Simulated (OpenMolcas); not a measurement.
**Run report: C$_{3}$H$_{8}$O$_{2}$, single-point calculation (part 1 of 2)**

C$_{3}$H$_{8}$O$_{2}$, SMILES COCCO, computed with HF/ANO-RCC-VDZP, RHF, DKH2 (OpenMolcas 26.06).

The geometry comes from this level: PBE0-D4/def2-TZVP.

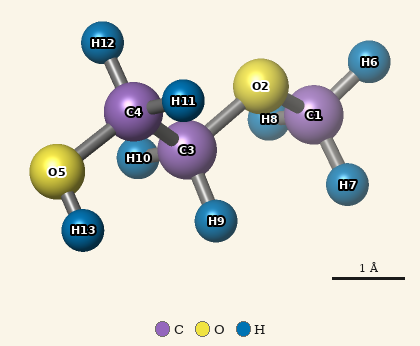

The structure as given in the input (ball-and-stick view, seen at a tilt; atoms are numbered from 1 in the order of the input).

Key numbers:

- outcome: converged
- total energy: −268.207657 hartree
- basis functions: 110
- HOMO: −11.71 eV
- LUMO: 2.33 eV
- dipole moment: 2.32 debye
- hardware: 1 thread of Arm Neoverse V2, 24 GiB of memory available, shared host
- wall time: 6.6 s
- peak memory: 0.084 GiB

The input:
```
>>> EXPORT MOLCAS_PRINT=2

&GATEWAY
 Coord=struct.xyz
 Basis=ANO-RCC-VDZP
 Group=NoSym
 RICD

&SEWARD

&SCF
 PrOrbitals=0
```

File struct.xyz:
```
13

C      1.500200     1.121600     0.970800
O      0.162300     0.848100     0.662000
C      0.024000    -0.208700    -0.245700
C     -1.449900    -0.403900    -0.532700
O     -1.668200    -1.449700    -1.452500
H      1.513200     1.951300     1.677800
H      1.992500     0.253600     1.431600
H      2.070300     1.406800     0.075800
H      0.451300    -1.136400     0.173800
H      0.558800     0.001400    -1.184200
H     -1.986600    -0.567200     0.410500
H     -1.854700     0.501700    -0.988300
H     -1.427800    -2.279900    -1.033700
```

Launch command:
```bash
export MOLCAS_MEM=1860
pymolcas step1.inp > step1.log
```

What the program printed:
```
--- Start Module: gateway ---

                                              &GATEWAY

                       available to each process: 1.9 GB of memory, 1 thread

++    Symmetry information:
      ---------------------

                    Character Table for C1

                             E
                    a        1  x, y, xy, Rz, z, xz, Ry, yz, Rx, I
--

++    Basis set information:
      ----------------------

      Basis set label: C.ANO-RCC...3S2P1D.

      Electronic valence basis set:
      ------------------
      Associated Effective Charge   6.000000 au
      Associated Actual Charge      6.000000 au
      Nuclear Model: Point charge

      Shell  nPrim  nBasis  Cartesian Spherical Contaminant
         s      14       3        X
         p       9       2        X
         d       4       1                 X

      Basis set label: O.ANO-RCC...3S2P1D.

      Electronic valence basis set:
      ------------------
      Associated Effective Charge   8.000000 au
      Associated Actual Charge      8.000000 au
      Nuclear Model: Point charge

      Shell  nPrim  nBasis  Cartesian Spherical Contaminant
         s      14       3        X
         p       9       2        X
         d       4       1                 X

      Basis set label: C.ANO-RCC...3S2P1D.

      Electronic valence basis set:
      ------------------
      Associated Effective Charge   6.000000 au
      Associated Actual Charge      6.000000 au
      Nuclear Model: Point charge

      Shell  nPrim  nBasis  Cartesian Spherical Contaminant
         s      14       3        X
         p       9       2        X
         d       4       1                 X

      Basis set label: O.ANO-RCC...3S2P1D.

      Electronic valence basis set:
      ------------------
      Associated Effective Charge   8.000000 au
      Associated Actual Charge      8.000000 au
      Nuclear Model: Point charge

      Shell  nPrim  nBasis  Cartesian Spherical Contaminant
         s      14       3        X
         p       9       2        X
         d       4       1                 X

      Basis set label: H.ANO-RCC...2S1P.

      Electronic valence basis set:
      ------------------
      Associated Effective Charge   1.000000 au
      Associated Actual Charge      1.000000 au
      Nuclear Model: Point charge

      Shell  nPrim  nBasis  Cartesian Spherical Contaminant
         s       8       2        X
         p       4       1        X
--

++    Molecular structure info:
      -------------------------

                    ************************************************
                    **** Cartesian Coordinates / bohr, angstrom ****
                    ************************************************

     Center  Label                x              y              z                     x              y              z
        1      C1               2.834967       2.119517       1.834546              1.500200       1.121600       0.970800
        2      O2               0.306703       1.602677       1.250999              0.162300       0.848100       0.662000
        3      C3               0.045353      -0.394386      -0.464306              0.024000      -0.208700      -0.245700
        4      C4              -2.739914      -0.763260      -1.006657             -1.449900      -0.403900      -0.532700
        5      O5              -3.152441      -2.739536      -2.744827             -1.668200      -1.449700      -1.452500
        6      H6               2.859534       3.687423       3.170582              1.513200       1.951300       1.677800
        7      H7               3.765279       0.479235       2.705332              1.992500       0.253600       1.431600
        8      H8               3.912300       2.658467       0.143241              2.070300       1.406800       0.075800
        9      H9               0.852833      -2.147485       0.328434              0.451300      -1.136400       0.173800
       10      H10              1.055979       0.002646      -2.237814              0.558800       0.001400      -1.184200
       11      H11             -3.754130      -1.071853       0.775733             -1.986600      -0.567200       0.410500
       12      H12             -3.504875       0.948076      -1.867616             -1.854700       0.501700      -0.988300
       13      H13             -2.698151      -4.308387      -1.953410             -1.427800      -2.279900      -1.033700

                    ***************************************
                    *    InterNuclear Distances / bohr    *
                    ***************************************

               1 C1            2 O2            3 C3            4 C4            5 O5            6 H6
    1 C1       0.000000
    2 O2       2.645708        0.000000
    3 C3       4.402996        2.645530        0.000000
    4 C4       6.889277        4.469512        2.861456        0.000000
    5 O5       8.968284        6.840110        4.574538        2.664034        0.000000
    6 H6       2.060079        3.814173        6.147616        8.283219       10.603853        0.000000
    7 H7       2.077083        3.916499        4.964641        7.592114        9.376544        3.365903
    8 H8       2.076445        3.916906        4.964101        7.568516        9.348259        3.366283
    9 H9       4.940094        3.900397        2.086580        4.075093        5.083078        6.793438
   10 H10      4.922404        3.910668        2.079502        4.063393        5.048507        6.788309
   11 H11      7.397440        4.885626        4.053730        2.073831        3.941768        8.492735
   12 H12      7.434506        4.968137        4.046678        2.062786        3.806861        8.566981
   13 H13      9.288808        7.364649        5.006361        3.669606        1.814942       11.003459

               7 H7            8 H8            9 H9           10 H10          11 H11          12 H12
    7 H7       0.000000
    8 H8       3.366746        0.000000
    9 H9       4.586026        5.700158        0.000000
   10 H10      5.657043        4.569615        3.354096        0.000000
   11 H11      7.916485        8.549238        4.751965        5.776950        0.000000
   12 H12      8.601559        7.872958        5.778820        4.672502        3.336095        0.000000
   13 H13      9.295220        9.830110        4.741919        5.723581        4.363309        5.318699

              13 H13
   13 H13      0.000000

                    *******************************************
                    *    InterNuclear Distances / angstrom    *
                    *******************************************

               1 C1            2 O2            3 C3            4 C4            5 O5            6 H6
    1 C1       0.000000
    2 O2       1.400049        0.000000
    3 C3       2.329965        1.399954        0.000000
    4 C4       3.645648        2.365164        1.514217        0.000000
    5 O5       4.745811        3.619631        2.420741        1.409746        0.000000
    6 H6       1.090147        2.018373        3.253178        4.383291        5.611318        0.000000
    7 H7       1.099145        2.072522        2.627175        4.017574        4.961853        1.781159
    8 H8       1.098808        2.072737        2.626889        4.005086        4.946885        1.781360
    9 H9       2.614185        2.064001        1.104171        2.156446        2.689849        3.594932
   10 H10      2.604824        2.069437        1.100425        2.150255        2.671555        3.592218
   11 H11      3.914557        2.585362        2.145142        1.097424        2.085894        4.494162
   12 H12      3.934171        2.629025        2.141410        1.091579        2.014504        4.533451
   13 H13      4.915425        3.897204        2.649252        1.941872        0.960426        5.822780

               7 H7            8 H8            9 H9           10 H10          11 H11          12 H12
    7 H7       0.000000
    8 H8       1.781605        0.000000
    9 H9       2.426821        3.016394        0.000000
   10 H10      2.993578        2.418136        1.774911        0.000000
   11 H11      4.189224        4.524062        2.514632        3.057030        0.000000
   12 H12      4.551749        4.166190        3.058020        2.472581        1.765386        0.000000
   13 H13      4.918819        5.201870        2.509316        3.028788        2.308963        2.814534

              13 H13
   13 H13      0.000000

                    **************************************
                    *    Valence Bond Angles / degree    *
                    **************************************
                          Atom centers                 Phi
                      2 O2       1 C1       6 H6       107.65
                      2 O2       1 C1       7 H7       111.48
                      2 O2       1 C1       8 H8       111.52
                      6 H6       1 C1       7 H7       108.89
                      6 H6       1 C1       8 H8       108.94
                      7 H7       1 C1       8 H8       108.30
                      1 C1       2 O2       3 C3       112.64
                      2 O2       3 C3       4 C4       108.44
                      2 O2       3 C3       9 H9       110.47
                      2 O2       3 C3      10 H10      111.15
                      4 C4       3 C3       9 H9       109.90
                      4 C4       3 C3      10 H10      109.63
                      9 H9       3 C3      10 H10      107.24
                      3 C3       4 C4       5 O5       111.72
                      3 C3       4 C4      11 H11      109.41
                      3 C3       4 C4      12 H12      109.46
                      5 O5       4 C4      11 H11      112.00
                      5 O5       4 C4      12 H12      106.60
                     11 H11      4 C4      12 H12      107.51
                      4 C4       5 O5      13 H13      108.54

           ***************************************************************
           *              Valence Dihedral Angles / degree               *
           ***************************************************************
                    Atom centers                       Phi1     Phi2     Theta
           3 C3       2 O2       1 C1       6 H6        112.64   107.65   179.99
           3 C3       2 O2       1 C1       7 H7        112.64   111.48   -60.65
           3 C3       2 O2       1 C1       8 H8        112.64   111.52    60.55
           1 C1       2 O2       3 C3       4 C4        112.64   108.44  -178.87
           1 C1       2 O2       3 C3       9 H9        112.64   110.47    60.63
           1 C1       2 O2       3 C3      10 H10       112.64   111.15   -58.29
           2 O2       3 C3       4 C4       5 O5        108.44   111.72   179.51
           2 O2       3 C3       4 C4      11 H11       108.44   109.41   -55.89
           2 O2       3 C3       4 C4      12 H12       108.44   109.46    61.67
           9 H9       3 C3       4 C4      11 H11       109.90   109.41    64.96
           9 H9       3 C3       4 C4      12 H12       109.90   109.46  -177.48
          10 H10      3 C3       4 C4      11 H11       109.63   109.41  -177.41
          10 H10      3 C3       4 C4      12 H12       109.63   109.46   -59.85
           5 O5       4 C4       3 C3       9 H9        111.72   109.90   -59.65
           5 O5       4 C4       3 C3      10 H10       111.72   109.63    57.98
           3 C3       4 C4       5 O5      13 H13       111.72   108.54    67.82
          11 H11      4 C4       5 O5      13 H13       112.00   108.54   -55.32
          12 H12      4 C4       5 O5      13 H13       106.60   108.54  -172.65
--
```
